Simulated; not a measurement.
# Rb2Re: from a guess to a relaxed structure

The task: take a trial cell of Rb2Re to zero force and stress.

Computed with an electronic-structure code (DFT PBE, scalar-relativistic, plane waves, PAW, unless a step's input says otherwise).

## Step 1: Starting point

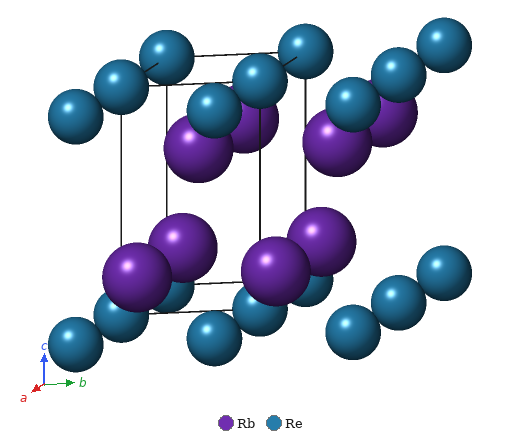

The starting structure, seen slightly off an axis (rubidium purple, rhenium blue). 2×2×1 cells are drawn. Atoms on the faces are drawn again on the opposite ones.

Structure file:

```cif
data_structure
_symmetry_space_group_name_H-M 'P 1'
_symmetry_Int_Tables_number 1
_cell_length_a 4.0815
_cell_length_b 4.0815
_cell_length_c 6.7427
_cell_angle_alpha 90.000
_cell_angle_beta 90.000
_cell_angle_gamma 120.000
_cell_volume 97.27
loop_
_atom_site_label
_atom_site_type_symbol
_atom_site_fract_x
_atom_site_fract_y
_atom_site_fract_z
_atom_site_occupancy
Rb1 Rb 0.33333 0.66667 0.75763 1
Rb2 Rb 0.66667 0.33333 0.24237 1
Re1 Re 0.00000 0.00000 0.00000 1
```

A structure generator made this guess: species swapped into a database cell of MgI2 (P-3m1, No. 164), with Re on the Mg sites and Rb on the I sites. Its size is a rough estimate.

## Step 2: Probe: one point on a coarse mesh

The input, input.yaml:

```yaml
crystal:
  lattice:
    - [4.0814827, 0.0, 0.0]
    - [-2.04074135, 3.53466771, 0.0]
    - [0.0, 0.0, 6.74269499]
  atoms:
    - { symbol: Rb, position: [0.33333333, 0.66666667, 0.75762999] }
    - { symbol: Rb, position: [0.66666667, 0.33333333, 0.24237001] }
    - { symbol: Re, position: [0.0, 0.0, 0.0] }
basis:
  ecutwfc: 420
kpoints:
  mp_grid: { grid: [6, 6, 4] }
hamiltonian:
  xc: pbe
scf:
  occupations: { method: gaussian, width: 0.1 }
  lower_state_search: "off"
output:
  forces: true
  stress: true
  eigenvalues: true
```

The run is started by

```
dft run input.yaml --threads 1 --pin off --max-ram 2048MiB --backend cpu --events-out ev --progress --plain --runs-dir out
```

The log of the run, shortened:

```text
Warning: RAYON_NUM_THREADS=1 ignored (pool sized by the plan → 1); use --threads N
[...]
Pseudopotentials: kind: paw
Pseudopotential: Rb, paw, valence charge 9, recommended cutoff 420 eV (normal), Rb.paw
Pseudopotential: Re, paw, valence charge 15, recommended cutoff 420 eV (normal), Re.paw
Functional definition: PBE
[...]
Crystal: 3 atoms, lattice volume = 97.275 Å³
Basis set: ecut = 420 eV, 1907 PW (Γ), exchange–correlation on 60×60×96 points (8 copies of the dense FFT grid, shifted against one another)
Bands: 21, of which v1, the nominal top of the filled ones, is band 17 counted from 1 (16 counted from 0)
Symmetry: 12 space group operations
Space group: P-3m1 (ITA 164), of the structure as read, at distance tolerance 4.6e-5 Å
[...]
SCF iter  10: F=-17393.658508 eV  HF=-17393.658508 eV  |F-HF|=1.34e-9  |Δ(HF+E_count)|=   7.43e-9  Δρ=1.98e-6  dr2=5.36e-9  ethr=3.03e-10  ⟨swp⟩=5.0  Hψ=2004  notcnv=0
[...]
SCF converged after 10 iterations
Free energy (F): -17393.658508 eV
[...]
E sigma→0 (E₀):  -17393.623823 eV
Entropy (-TS):   -0.069370 eV (-23.123 meV/atom)
Fermi energy:    8.192055 eV
[...]
--- Forces (eV/Å), atoms counted from 1 ---
  atom   1  Rb     0.00000000    -0.00000000    -2.42662074
  atom   2  Rb     0.00000000     0.00000000     2.42662074
  atom   3  Re     0.00000000    -0.00000000     0.00000000
[...]
--- Stress (GPa, compression-positive) ---
        9.115293      -0.000000      -0.000000
       -0.000000       9.115293       0.000000
        0.000000       0.000000      13.922142
  P = ⅓ Tr σ = 10.7176 GPa (107.176 kbar)
--- Band table (eV; the first three rows and the last of 24) ---
[... band rows left out ...]
[...]
```

It took 3.2 s on 1 thread of Arm Neoverse V2, shared host; peak memory 0.35 GiB.

The probe gives pressure 10.7 GPa, largest force 2.43 eV/Å, gap on this mesh none (metal). A cheap, loose relaxation comes first.

(Part 1 of 4 ends here.)
